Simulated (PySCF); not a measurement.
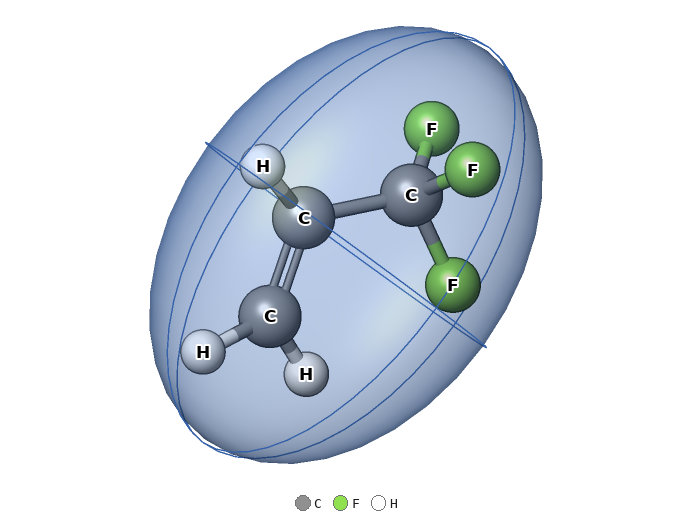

The ellipsoid shows the static dipole polarisability: its half-axes are proportional to the principal values. Geometry: a distorted geometry made from a computed GFN2-xTB structure, not a minimum. Computed with CAM-B3LYP/def2-SVPD (PySCF 2.14.0).

> Give the principal values, the mean and the anisotropy.

Principal values 35.0, 44.9, 56.2 bohr³; mean 45.4 bohr³ (6.72 Å³); anisotropy 18.3 bohr³, so the longest axis is 1.60 times the shortest.

Run time: the TDDFT CAM-B3LYP/def2-SVPD run behind this (9 atoms in its input) took 22 s of wall time on one thread (processor not recorded).
